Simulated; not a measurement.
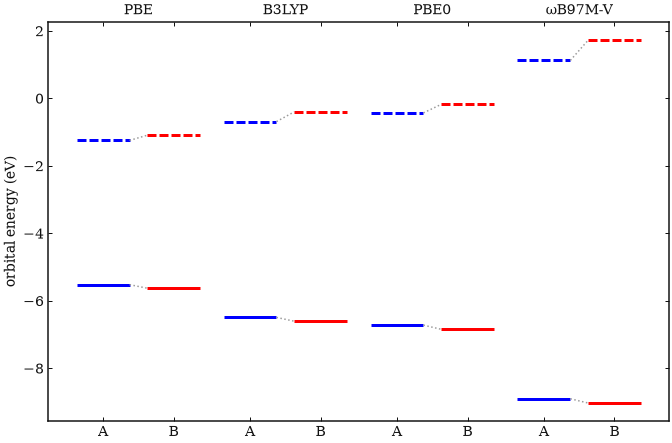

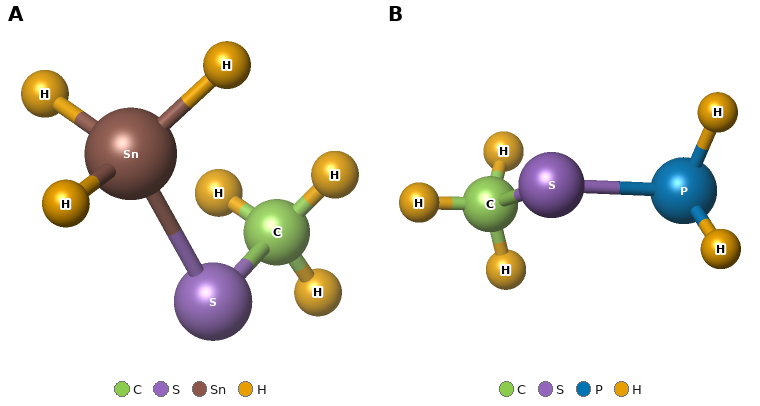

One change: A, CH₆SSn (SMILES C[S][SnH3]), becomes B, CH₅PS (SMILES CSP). SnH₃ on S is replaced by PH₂. HOMO (solid) and LUMO (dashed) computed in def2-TZVPP at PBE0-D4/def2-TZVP geometries, both minima by their frequencies, gas phase. Empty levels above zero depend strongly on the basis.

What does the change do to HOMO and LUMO?

PBE: the HOMO falls by 0.10 eV, the LUMO rises by 0.15 eV, and the separation goes from 4.27 to 4.53 eV. B3LYP: the HOMO falls by 0.11 eV, the LUMO rises by 0.29 eV, and the separation goes from 5.80 to 6.20 eV. PBE0: the HOMO falls by 0.12 eV, the LUMO rises by 0.25 eV, and the separation goes from 6.29 to 6.66 eV. ωB97M-V: the HOMO falls by 0.12 eV, the LUMO rises by 0.59 eV, and the separation goes from 10.03 to 10.75 eV.

Do the functionals agree on the effect?

They agree on the direction for both levels; the HOMO shift lies between −0.12 and −0.10 eV and the LUMO shift between 0.15 and 0.59 eV, while the separations themselves differ by up to 6.2 eV between functionals.

Known limits of this run: core potentials past krypton; spin-orbit coupling is left out, and with Sn it can shift these values.
